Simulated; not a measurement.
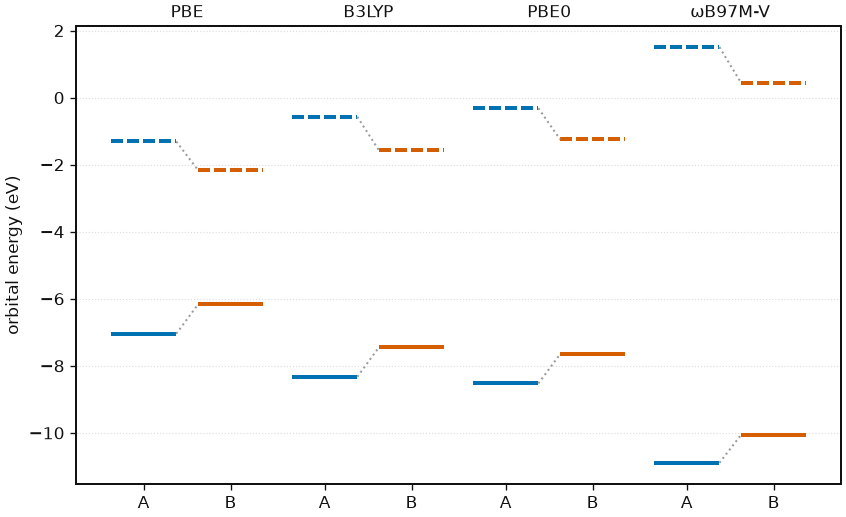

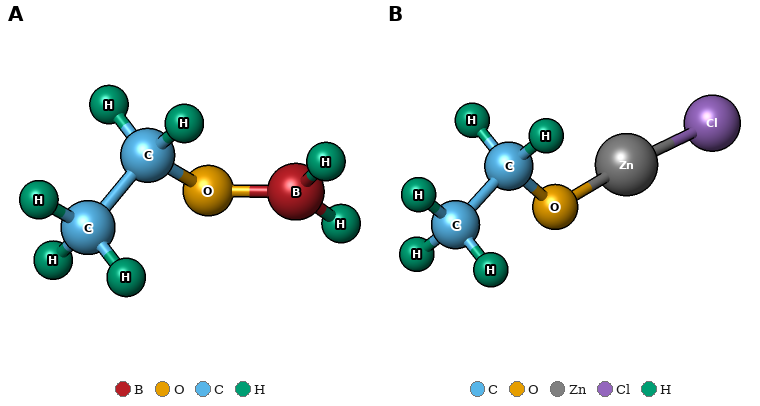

One change: A, C₂H₇BO (SMILES BOCC), becomes B, C₂H₅ClOZn (SMILES CC[O][Zn][Cl]). BH₂ on O is replaced by ZnCl (bound through Zn). HOMO (solid) and LUMO (dashed) computed in def2-TZVPP at PBE0-D4/def2-TZVP geometries, both minima by their frequencies, gas phase. Empty levels above zero depend strongly on the basis.

Question: What does the change do to HOMO and LUMO?

Answer: PBE: the HOMO rises by 0.87 eV, the LUMO falls by 0.85 eV, and the separation goes from 5.73 to 4.01 eV. B3LYP: the HOMO rises by 0.88 eV, the LUMO falls by 1.00 eV, and the separation goes from 7.75 to 5.87 eV. PBE0: the HOMO rises by 0.87 eV, the LUMO falls by 0.93 eV, and the separation goes from 8.21 to 6.41 eV. ωB97M-V: the HOMO rises by 0.84 eV, the LUMO falls by 1.07 eV, and the separation goes from 12.40 to 10.49 eV.

Question: Do the functionals agree on the effect?

Answer: They agree on the direction for both levels; the HOMO shift lies between 0.84 and 0.88 eV and the LUMO shift between −1.07 and −0.85 eV, while the separations themselves differ by up to 6.7 eV between functionals.

Known limits of this run: one conformer of each flexible molecule.
